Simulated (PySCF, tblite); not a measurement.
# C₂H₄ClN: diradical character

Aim: compute the diradical character of C₂H₄ClN (`[CH2]N[CH]Cl`).

Computed with tblite 0.8.0 and PySCF 2.14.0 and routines of our own; the level stands in each step. Atoms count from 0.

## Step 1: The starting structure

8 atoms, charge 0, high-spin multiplicity 3; geometry from: distance geometry.

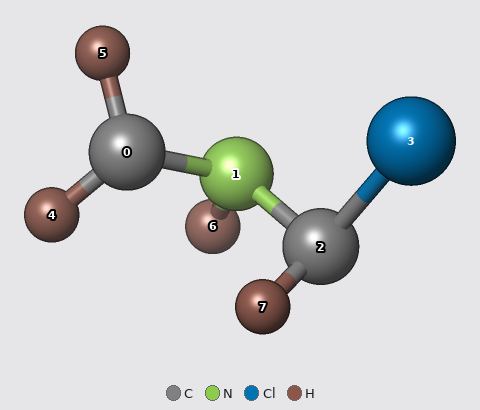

The starting geometry (carbon grey, nitrogen green, chlorine blue, hydrogen brown).

## Step 2: Relaxing the molecule with GFN2-xTB, multiplicity 3

What the job is given:

```
{"job": {"kind": "relax", "method": "GFN2-xTB"}, "charge": 0, "multiplicity": 3}
C     -0.870500     0.556500    -0.205000
N      0.025800    -0.565200    -0.424800
C      1.133600    -0.412900     0.503500
Cl     2.347400     0.579800    -0.309100
H     -1.733800     0.275500     0.409400
H     -1.148500     0.965900    -1.197900
H     -0.467200    -1.452000    -0.187400
H      0.713100     0.052400     1.411300
```

On the command line:

```
$ OMP_NUM_THREADS=1 python exch_run.py task.json out
```

This one command runs all jobs of the session in turn.

The program printed:

```text
step      E/eV     max force
  0    -369.61792    2.807
  1    -369.90582    1.828
  2    -370.10253    1.134
  3    -370.18368    0.819
  4    -370.33976    1.095
  5    -370.42891    0.833
  6    -370.45491    0.516
  7    -370.47631    0.451
  8    -370.49964    0.575
  9    -370.53326    0.761
 10    -370.56866    0.711
 11    -370.60253    0.644
 12    -370.63083    0.586
 13    -370.70162    0.911
 14    -370.73929    0.734
 15    -370.78307    0.852
 16    -370.81576    0.513
 17    -370.83821    0.942
 18    -370.86376    0.483
 19    -370.87903    0.320
 20    -370.88891    0.328
 21    -370.89262    0.233
 22    -370.89899    0.194
 23    -370.90404    0.214
 24    -370.90586    0.136
 25    -370.90710    0.109
 26    -370.90942    0.144
 27    -370.91087    0.206
 28    -370.91365    0.242
 29    -370.91505    0.141
 30    -370.91620    0.082
 31    -370.91676    0.078
 32    -370.91767    0.070
 33    -370.91806    0.052
 34    -370.91835    0.054
 35    -370.91860    0.049
 36    -370.91887    0.056
 37    -370.91908    0.047
 38    -370.91920    0.029
 39    -370.91926    0.023
 40    -370.91931    0.021
 41    -370.91936    0.025
 42    -370.91942    0.023
 43    -370.91948    0.028
 44    -370.91953    0.024
 45    -370.91958    0.023
 46    -370.91964    0.030
 47    -370.91976    0.053
 48    -370.91998    0.069
 49    -370.92025    0.062
 50    -370.92044    0.036
 51    -370.92052    0.027
 52    -370.92058    0.029
 53    -370.92066    0.037
 54    -370.92078    0.045
 55    -370.92093    0.043
 56    -370.92108    0.037
 57    -370.92124    0.042
 58    -370.92140    0.052
 59    -370.92153    0.038
 60    -370.92159    0.022
 61    -370.92161    0.016
```

Step by step: (not every step is listed)

| step | energy from step 0 (eV) | largest force (eV/Å) |
| --- | --- | --- |
| 0 | 0.0000 | 2.8070 |
| 1 | -0.2879 | 1.8282 |
| 2 | -0.4846 | 1.1341 |
| 3 | -0.5658 | 0.8187 |
| 4 | -0.7218 | 1.0954 |
| 5 | -0.8110 | 0.8328 |
| 6 | -0.8370 | 0.5157 |
| 7 | -0.8584 | 0.4513 |
| 8 | -0.8817 | 0.5749 |
| 12 | -1.0129 | 0.5857 |
| 16 | -1.1978 | 0.5130 |
| 20 | -1.2710 | 0.3282 |
| 24 | -1.2879 | 0.1361 |
| 28 | -1.2957 | 0.2417 |
| 32 | -1.2997 | 0.0698 |
| 36 | -1.3010 | 0.0563 |
| 40 | -1.3014 | 0.0210 |
| 44 | -1.3016 | 0.0243 |
| 48 | -1.3021 | 0.0686 |
| 52 | -1.3027 | 0.0290 |
| 56 | -1.3032 | 0.0368 |
| 57 | -1.3033 | 0.0421 |
| 58 | -1.3035 | 0.0521 |
| 59 | -1.3036 | 0.0385 |
| 60 | -1.3037 | 0.0216 |
| 61 | -1.3037 | 0.0158 |

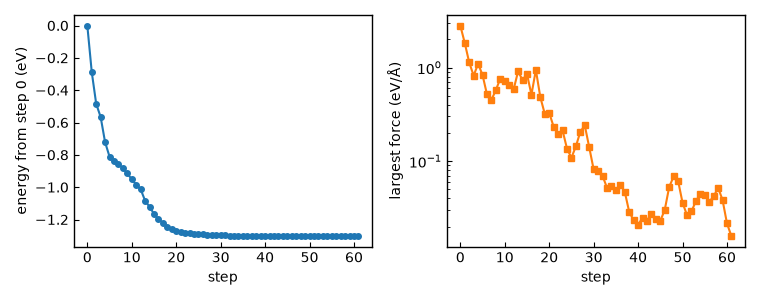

Energy and largest force along the relaxation.

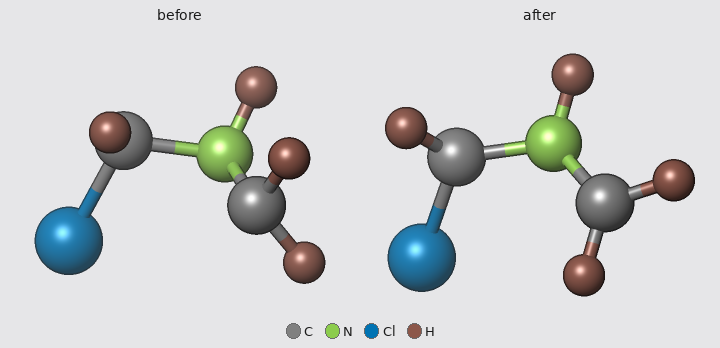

The geometry before (left) and after (right).

Close pairs (by a distance rule), those that changed most:

| bond | before (Å) | after (Å) | change (Å) |
| --- | --- | --- | --- |
| C2–Cl3 | 1.766 | 1.698 | -0.068 |
| N1–C2 | 1.453 | 1.392 | -0.061 |
| C0–N1 | 1.453 | 1.402 | -0.050 |
| C0–H5 | 1.109 | 1.069 | -0.040 |
| N1–H6 | 1.042 | 1.012 | -0.030 |
| C0–H4 | 1.096 | 1.069 | -0.027 |
| C2–H7 | 1.103 | 1.082 | -0.021 |

The final coordinates are the input of the step that follows.

## Step 3: Optimising the geometry at PBE0-D3(BJ)/def2-SVP, multiplicity 3

What the job is given:

```
{"job": {"kind": "geom", "xc": "PBE0", "basis": "def2-SVP", "d3": "d3bj", "grid": 1, "mult": 3}, "charge": 0, "multiplicity": 3}
C     -1.077449     0.407082    -0.322690
N     -0.130471    -0.607399    -0.120402
C      1.122117    -0.277219     0.389940
Cl     2.137390     0.638649    -0.617607
H     -2.097551     0.115837    -0.452778
H     -0.718194     1.360150    -0.648280
H     -0.520614    -1.455399     0.271804
H      1.302786    -0.162875     1.450883
```

The program printed:

```text
step   0  E = -592.89813363  max force = 0.014403
step   1  E = -592.89842886  max force = 0.011323
step   2  E = -592.89923588  max force = 0.004652
step   3  E = -592.89942695  max force = 0.001809
step   4  E = -592.89952090  max force = 0.001718
step   5  E = -592.89959039  max force = 0.000862
step   6  E = -592.89959101  max force = 0.002168
step   7  E = -592.89965000  max force = 0.000873
step   8  E = -592.89967759  max force = 0.000781
step   9  E = -592.89970573  max force = 0.000487
step  10  E = -592.89973438  max force = 0.000625
step  11  E = -592.89978192  max force = 0.001022
step  12  E = -592.89978592  max force = 0.000422
optimisation converged
```

It took 53 s on 1 thread of Arm Neoverse N1, shared host; peak memory 0.32 GiB.

Along the way:

| step | energy from step 0 (eV) | largest force component (eV/Å) |
| --- | --- | --- |
| 0 | 0.0000 | 0.7406 |
| 1 | -0.0080 | 0.5823 |
| 2 | -0.0300 | 0.2392 |
| 3 | -0.0352 | 0.0930 |
| 4 | -0.0377 | 0.0883 |
| 5 | -0.0396 | 0.0443 |
| 6 | -0.0397 | 0.1115 |
| 7 | -0.0413 | 0.0449 |
| 8 | -0.0420 | 0.0402 |
| 9 | -0.0428 | 0.0250 |
| 10 | -0.0436 | 0.0321 |
| 11 | -0.0449 | 0.0526 |
| 12 | -0.0450 | 0.0217 |

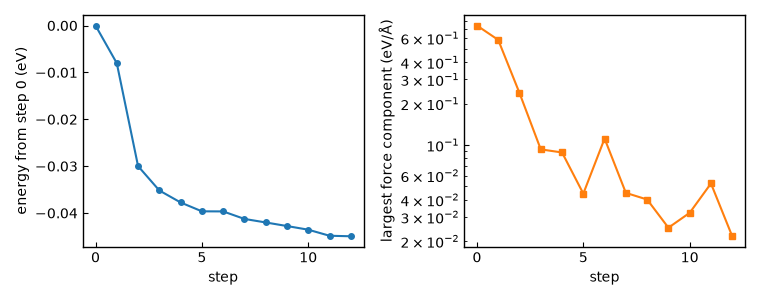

Energy and largest force along the relaxation.

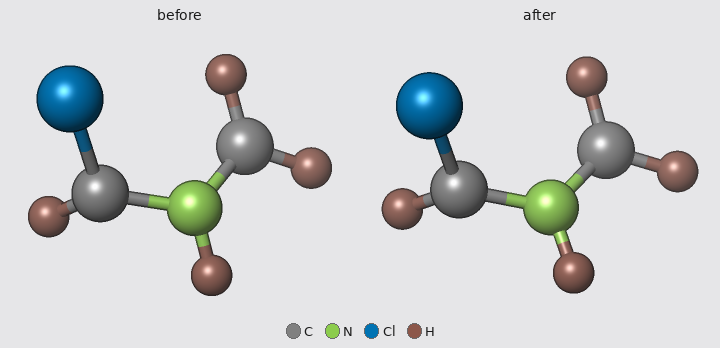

Before and after, at one scale.

Close pairs (by a distance rule), those that changed most:

| bond | before (Å) | after (Å) | change (Å) |
| --- | --- | --- | --- |
| C2–Cl3 | 1.698 | 1.729 | +0.031 |
| C0–H5 | 1.069 | 1.090 | +0.021 |
| C0–H4 | 1.069 | 1.090 | +0.021 |
| N1–C2 | 1.392 | 1.375 | -0.018 |
| C0–N1 | 1.402 | 1.389 | -0.014 |
| C2–H7 | 1.082 | 1.096 | +0.013 |
| N1–H6 | 1.012 | 1.014 | +0.001 |

The end geometry stands in the next job.

| at the end point | value |
| --- | --- |
| point group (found at 0.08 Å tolerance) | C1 |
| dipole moment (D) | n/a |
| ⟨S²⟩ | 2.008 |

## Step 4: Diradical character: CASSCF and SC-NEVPT2/def2-SVP (2,2), geometry of multiplicity 3

What the job is given:

```
{"job": {"kind": "cas", "basis": "def2-SVP", "active": "magnetic"}, "charge": 0, "high_spin_multiplicity": 3}
C     -1.154465     0.398245    -0.237230
N     -0.153665    -0.538080    -0.013417
C      1.107333    -0.196808     0.414826
Cl     2.236604     0.475660    -0.709098
H     -2.126935     0.020256    -0.551936
H     -0.835906     1.404978    -0.509090
H     -0.430224    -1.507949     0.091679
H      1.375273    -0.037476     1.465136
```

Level: CASSCF and SC-NEVPT2/def2-SVP spin states, gas phase.

The program printed:

```text
start orbitals: natural orbitals of the high-spin HF determinant (converged)
active space: 2 electrons in 2 orbitals, 19 closed; orbitals optimised for multiplicities 3 1
macro   0  E = -591.6546552358  dE =  0.000e+00  |g| = 4.316e-02
macro   1  E = -591.6550846284  dE = -4.294e-04  |g| = 1.326e-02
macro   2  E = -591.6551356489  dE = -5.102e-05  |g| = 5.655e-03
macro   3  E = -591.6551451151  dE = -9.466e-06  |g| = 2.970e-03
macro   4  E = -591.6551480065  dE = -2.891e-06  |g| = 1.104e-03
macro   5  E = -591.6551483684  dE = -3.619e-07  |g| = 5.036e-04
macro   6  E = -591.6551484298  dE = -6.135e-08  |g| = 1.899e-04
CASSCF converged, mean energy = -591.6551484298
2S+1 = 3  root 0  E(CAS) = -591.65573501  E(NEVPT2) = -592.19669323  occupations 1.000 1.000
2S+1 = 1  root 0  E(CAS) = -591.65456185  E(NEVPT2) = -592.19704175  occupations 1.164 0.836
2S+1 = 1  root 1  E(CAS) = -591.40325353  E(NEVPT2) = -592.18449384  occupations 1.998 0.002
2S+1 = 1  root 2  E(CAS) = -591.30240019  E(NEVPT2) = -592.07430303  occupations 1.999 0.001
D(spin-spin) = -0.1201 cm-1, E/D = 0.075
D(spin-orbit) = 0.0203 cm-1, D(total) = -0.1177 cm-1, E/D = 0.038
```

Wall time 2.5 s (1 thread of Arm Neoverse N1, shared host); peak memory 0.32 GiB.

In short:

| quantity | value |
| --- | --- |
| J (CASSCF) | 129 cm⁻¹ |
| J (NEVPT2) | -38 cm⁻¹ |
| low less high spin (NEVPT2) | -0.2 kcal/mol |
| diradical index y0 | 0.84 |
| zero-field D | -0.118 cm⁻¹ |

Mulliken spin populations of the high-spin state:

| atom | value (e) |
| --- | --- |
| C0 | 0.89 |
| N1 | 0.10 |
| C2 | 0.91 |
| Cl3 | 0.07 |
| H4 | 0.01 |
| H5 | 0.01 |
| H6 | 0.01 |
| H7 | 0.01 |

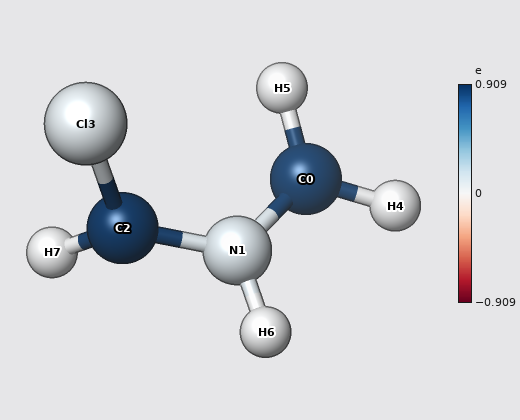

Mulliken spin populations of the high-spin state, as colours on the atoms.

## Step 5: Diradical character: CASSCF and SC-NEVPT2/def2-SVP (2,2), geometry of multiplicity 3

The job, as its differences from that of step 4:

```diff
@@ -1,2 +1,2 @@
-{"job": {"kind": "cas", "basis": "def2-SVP", "active": "magnetic"}, "charge": 0, "high_spin_multiplicity": 3}
+{"job": {"kind": "cas", "basis": "def2-SVP", "active": "natural", "max": 4, "thr": 0.006, "orbitals": "high"}, "charge": 0, "high_spin_multiplicity": 3}
 C     -1.154465     0.398245    -0.237230
```

Method: CASSCF and SC-NEVPT2/def2-SVP spin states, gas phase.

The program printed:

```text
start orbitals: natural orbitals of the high-spin HF determinant (converged)
active space: 2 electrons in 2 orbitals, 19 closed; orbitals optimised for multiplicities 3
macro   0  E = -591.6558794975  dE =  0.000e+00  |g| = 1.952e-02
macro   1  E = -591.6559770480  dE = -9.755e-05  |g| = 8.883e-03
macro   2  E = -591.6560025598  dE = -2.551e-05  |g| = 3.700e-03
macro   3  E = -591.6560052598  dE = -2.700e-06  |g| = 1.644e-03
macro   4  E = -591.6560061298  dE = -8.700e-07  |g| = 6.347e-04
macro   5  E = -591.6560062595  dE = -1.297e-07  |g| = 3.578e-04
macro   6  E = -591.6560062918  dE = -3.225e-08  |g| = 1.267e-04
CASSCF converged, mean energy = -591.6560062918
2S+1 = 3  root 0  E(CAS) = -591.65600629  E(NEVPT2) = -592.19721886  occupations 1.000 1.000
2S+1 = 1  root 0  E(CAS) = -591.65373367  E(NEVPT2) = -592.19723021  occupations 1.142 0.858
2S+1 = 1  root 1  E(CAS) = -591.40625081  E(NEVPT2) = -592.18437224  occupations 1.998 0.002
2S+1 = 1  root 2  E(CAS) = -591.30589338  E(NEVPT2) = -592.07447406  occupations 1.999 0.001
D(spin-spin) = -0.1193 cm-1, E/D = 0.078
D(spin-orbit) = -0.3697 cm-1, D(total) = -0.4085 cm-1, E/D = 0.086
```

Wall time 1.3 s (1 thread of Arm Neoverse N1, shared host); peak memory 0.32 GiB.

J and the spin gap of this run are not to be taken as properties: the orbitals were optimised for multiplicity 3 alone, so the other state lies too high.

## Step 6: Diradical character: HF/def2-SVP, geometry of multiplicity 3

The job, as its differences from that of step 5:

```diff
@@ -1,2 +1,2 @@
-{"job": {"kind": "cas", "basis": "def2-SVP", "active": "natural", "max": 4, "thr": 0.006, "orbitals": "high"}, "charge": 0, "high_spin_multiplicity": 3}
+{"job": {"kind": "bs", "xc": "HF", "basis": "def2-SVP", "rks": true, "grid": 1}, "charge": 0, "high_spin_multiplicity": 3}
 C     -1.154465     0.398245    -0.237230
```

Method: HF/def2-SVP high-spin, broken-symmetry and restricted single points, gas phase.

The program printed:

```text
high-spin state, multiplicity 3
final grid: 66648 points
cycle   1  E = -591.5689479922  dE =  6.020e-01  |g| = 3.401e-01  |ddm| = 2.117e+00
cycle   2  E = -591.6423462252  dE = -7.340e-02  |g| = 1.780e-01  |ddm| = 5.750e-01
cycle   3  E = -591.6602558389  dE = -1.791e-02  |g| = 5.153e-02  |ddm| = 2.021e-01
cycle   4  E = -591.6640137720  dE = -3.758e-03  |g| = 2.023e-02  |ddm| = 1.135e-01
cycle   5  E = -591.6647040278  dE = -6.903e-04  |g| = 1.069e-02  |ddm| = 4.216e-02
cycle   6  E = -591.6649743846  dE = -2.704e-04  |g| = 4.868e-03  |ddm| = 3.005e-02
cycle   7  E = -591.6650222373  dE = -4.785e-05  |g| = 1.805e-03  |ddm| = 1.406e-02
cycle   8  E = -591.6650281157  dE = -5.878e-06  |g| = 7.401e-04  |ddm| = 4.855e-03
cycle   9  E = -591.6650290735  dE = -9.578e-07  |g| = 3.053e-04  |ddm| = 2.035e-03
cycle  10  E = -591.6650292388  dE = -1.652e-07  |g| = 1.163e-04  |ddm| = 8.740e-04
cycle  11  E = -591.6650292635  dE = -2.474e-08  |g| = 3.958e-05  |ddm| = 3.483e-04
cycle  12  E = -591.6650292665  dE = -3.011e-09  |g| = 1.340e-05  |ddm| = 1.394e-04
converged SCF energy = -591.6650292665

broken-symmetry state, M_S = 0, start: spins of the second site flipped
final grid: 31688 points
cycle   1  E = -591.6624042574  dE = -8.514e-03  |g| = 3.729e-02  |ddm| = 1.511e-01
cycle   2  E = -591.6638470072  dE = -1.443e-03  |g| = 1.918e-02  |ddm| = 5.771e-02
cycle   3  E = -591.6644493598  dE = -6.024e-04  |g| = 7.274e-03  |ddm| = 4.687e-02
cycle   4  E = -591.6645546479  dE = -1.053e-04  |g| = 2.767e-03  |ddm| = 2.086e-02
cycle   5  E = -591.6645664000  dE = -1.175e-05  |g| = 9.812e-04  |ddm| = 6.439e-03
cycle   6  E = -591.6645684736  dE = -2.074e-06  |g| = 4.172e-04  |ddm| = 3.307e-03
cycle   7  E = -591.6645688199  dE = -3.463e-07  |g| = 1.997e-04  |ddm| = 1.318e-03
cycle   8  E = -591.6645689257  dE = -1.058e-07  |g| = 6.424e-05  |ddm| = 9.264e-04
cycle   9  E = -591.6645689355  dE = -9.785e-09  |g| = 2.296e-05  |ddm| = 2.550e-04
converged SCF energy = -591.6645689355

<S^2> high spin = 2.0242, broken symmetry = 1.0211
E(HS) - E(BS) = -101.03 cm-1
J_noodleman = 101.03 cm-1
J_unprojected = 50.52 cm-1
J_yamaguchi = 100.71 cm-1

restricted closed-shell singlet
final grid: 31688 points
cycle   1  E = -591.4251514743  dE =  1.007e-02  |g| = 7.546e-01  |ddm| = 1.663e+00
cycle   2  E = -591.4516284928  dE = -2.648e-02  |g| = 6.859e-01  |ddm| = 1.423e+00
cycle   3  E = -591.5727365855  dE = -1.211e-01  |g| = 5.216e-02  |ddm| = 6.610e-01
cycle   4  E = -591.5743606770  dE = -1.624e-03  |g| = 2.410e-02  |ddm| = 9.311e-02
cycle   5  E = -591.5749216063  dE = -5.609e-04  |g| = 1.401e-02  |ddm| = 5.262e-02
cycle   6  E = -591.5751382228  dE = -2.166e-04  |g| = 5.524e-03  |ddm| = 4.609e-02
cycle   7  E = -591.5751745408  dE = -3.632e-05  |g| = 3.962e-03  |ddm| = 1.781e-02
cycle   8  E = -591.5751938837  dE = -1.934e-05  |g| = 2.243e-03  |ddm| = 1.505e-02
cycle   9  E = -591.5752047917  dE = -1.091e-05  |g| = 1.034e-03  |ddm| = 1.524e-02
cycle  10  E = -591.5752080158  dE = -3.224e-06  |g| = 2.958e-04  |ddm| = 1.125e-02
cycle  11  E = -591.5752082271  dE = -2.114e-07  |g| = 7.534e-05  |ddm| = 3.453e-03
cycle  12  E = -591.5752082333  dE = -6.198e-09  |g| = 2.575e-05  |ddm| = 3.533e-04
converged SCF energy = -591.5752082333
```

It took 1.4 s on 1 thread of Arm Neoverse N1, shared host; peak memory 0.32 GiB.

From this job:

| quantity | value |
| --- | --- |
| J (Yamaguchi) | 101 cm⁻¹ |
| low less high spin, projected | 0.6 kcal/mol |
| closed shell less high spin (no spin gap: the broken-symmetry state lies far lower) | 56.4 kcal/mol |

## Step 7: Diradical character: BP86/def2-SVP, geometry of multiplicity 3

The job, as its differences from that of step 6:

```diff
@@ -1,2 +1,2 @@
-{"job": {"kind": "bs", "xc": "HF", "basis": "def2-SVP", "rks": true, "grid": 1}, "charge": 0, "high_spin_multiplicity": 3}
+{"job": {"kind": "bs", "xc": "BP86", "basis": "def2-SVP", "rks": true, "grid": 1}, "charge": 0, "high_spin_multiplicity": 3}
 C     -1.154465     0.398245    -0.237230
```

Method: BP86/def2-SVP high-spin, broken-symmetry and restricted single points, gas phase.

The program printed:

```text
high-spin state, multiplicity 3
final grid: 31688 points
cycle   1  E = -593.2388247112  dE = -2.609e-02  |g| = 1.058e-01  |ddm| = 5.146e-01
cycle   2  E = -593.2295920635  dE =  9.233e-03  |g| = 1.692e-01  |ddm| = 2.665e-01
cycle   3  E = -593.2445369654  dE = -1.494e-02  |g| = 1.742e-02  |ddm| = 1.738e-01
cycle   4  E = -593.2446890220  dE = -1.521e-04  |g| = 5.174e-03  |ddm| = 2.730e-02
cycle   5  E = -593.2446981336  dE = -9.112e-06  |g| = 3.877e-03  |ddm| = 8.201e-03
cycle   6  E = -593.2447057720  dE = -7.638e-06  |g| = 1.043e-03  |ddm| = 4.296e-03
cycle   7  E = -593.2447062056  dE = -4.336e-07  |g| = 5.116e-04  |ddm| = 1.620e-03
cycle   8  E = -593.2447063442  dE = -1.386e-07  |g| = 1.098e-04  |ddm| = 8.532e-04
cycle   9  E = -593.2447063509  dE = -6.725e-09  |g| = 2.395e-05  |ddm| = 1.747e-04
converged SCF energy = -593.2447063509

broken-symmetry state, M_S = 0, start: spins of the second site flipped
final grid: 31688 points
cycle   1  E = -593.2409578807  dE =  1.589e-04  |g| = 9.487e-02  |ddm| = 6.699e-01
cycle   2  E = -593.2143411659  dE =  2.662e-02  |g| = 2.365e-01  |ddm| = 6.055e-01
cycle   3  E = -593.2462875133  dE = -3.195e-02  |g| = 3.408e-02  |ddm| = 3.273e-01
cycle   4  E = -593.2470486164  dE = -7.611e-04  |g| = 1.257e-02  |ddm| = 8.143e-02
cycle   5  E = -593.2471323924  dE = -8.378e-05  |g| = 3.468e-03  |ddm| = 1.723e-02
cycle   6  E = -593.2471369395  dE = -4.547e-06  |g| = 1.626e-03  |ddm| = 5.566e-03
cycle   7  E = -593.2471385446  dE = -1.605e-06  |g| = 7.676e-04  |ddm| = 3.157e-03
cycle   8  E = -593.2471388005  dE = -2.559e-07  |g| = 2.745e-04  |ddm| = 1.199e-03
cycle   9  E = -593.2471388511  dE = -5.061e-08  |g| = 4.439e-05  |ddm| = 5.505e-04
cycle  10  E = -593.2471388523  dE = -1.208e-09  |g| = 1.177e-05  |ddm| = 8.384e-05
converged SCF energy = -593.2471388523

<S^2> high spin = 2.0047, broken symmetry = 0.8546
E(HS) - E(BS) = 533.87 cm-1
J_noodleman = -533.87 cm-1
J_unprojected = -266.94 cm-1
J_yamaguchi = -464.20 cm-1

restricted closed-shell singlet
final grid: 31688 points
cycle   1  E = -592.1761733899  dE =  9.202e-01  |g| = 1.740e+00  |ddm| = 2.717e+00
cycle   2  E = -580.9016030653  dE =  1.127e+01  |g| = 4.929e+00  |ddm| = 8.807e+00
cycle   3  E = -592.8391648763  dE = -1.194e+01  |g| = 1.137e+00  |ddm| = 8.166e+00
cycle   4  E = -593.1357149385  dE = -2.966e-01  |g| = 4.583e-01  |ddm| = 8.994e-01
cycle   5  E = -592.9117127060  dE =  2.240e-01  |g| = 7.617e-01  |ddm| = 2.479e+00
cycle   6  E = -593.1672007674  dE = -2.555e-01  |g| = 3.747e-01  |ddm| = 2.415e+00
cycle   7  E = -593.2254287841  dE = -5.823e-02  |g| = 1.434e-01  |ddm| = 6.531e-01
cycle   8  E = -593.2333006693  dE = -7.872e-03  |g| = 5.329e-02  |ddm| = 2.432e-01
cycle   9  E = -593.2109314404  dE =  2.237e-02  |g| = 2.257e-01  |ddm| = 4.441e-01
cycle  10  E = -593.2202813594  dE = -9.350e-03  |g| = 1.781e-01  |ddm| = 1.256e-01
cycle  11  E = -593.2132594841  dE =  7.022e-03  |g| = 2.157e-01  |ddm| = 9.411e-02
cycle  12  E = -593.2186131741  dE = -5.354e-03  |g| = 1.916e-01  |ddm| = 8.317e-02
cycle  13  E = -593.2231808031  dE = -4.568e-03  |g| = 1.609e-01  |ddm| = 6.676e-02
cycle  14  E = -593.2342641426  dE = -1.108e-02  |g| = 1.077e-02  |ddm| = 3.539e-01
cycle  15  E = -593.2342546874  dE =  9.455e-06  |g| = 1.090e-02  |ddm| = 1.426e-02
cycle  16  E = -593.2343053368  dE = -5.065e-05  |g| = 2.418e-03  |ddm| = 2.868e-02
cycle  17  E = -593.2343077091  dE = -2.372e-06  |g| = 3.645e-04  |ddm| = 5.504e-03
cycle  18  E = -593.2343077532  dE = -4.417e-08  |g| = 8.124e-05  |ddm| = 8.152e-04
cycle  19  E = -593.2343077547  dE = -1.416e-09  |g| = 5.746e-05  |ddm| = 2.789e-04
converged SCF energy = -593.2343077547
```

Wall time 13 s (1 thread of Arm Neoverse N1, shared host); peak memory 0.32 GiB.

In short:

| quantity | value |
| --- | --- |
| J (Yamaguchi) | -464 cm⁻¹ |
| low less high spin, projected | -2.7 kcal/mol |
| closed shell less high spin (no spin gap: the broken-symmetry state lies far lower) | 6.5 kcal/mol |

(Part 1 of 2 ends here.)
